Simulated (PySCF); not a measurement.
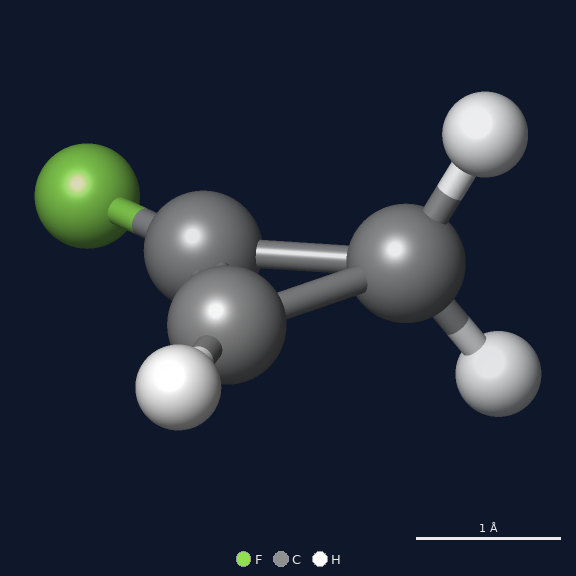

The picture comes from a calculation with PySCF.

Multiple sticks mark multiple bonds (one Kekulé form).

**What is the molecular formula?**

C₃H₃F, 7 atoms: 3 carbon, 3 hydrogen and 1 fluorine.

**How many sets of symmetry-equivalent atoms are there?**

6: 1 F, 1 C, 1 C, 1 C, 1 H, 2 H.

**Count the bonded pairs by element.**

3 C–C, 3 C–H, 1 C–F.

Timing: the PBE0-D3(BJ)/def2-SVP geometry optimisation behind this (7 atoms in its input) took 10 s of wall time on one thread of Arm Neoverse V1, with a peak memory of 0.31 GiB. The host was shared with other jobs.
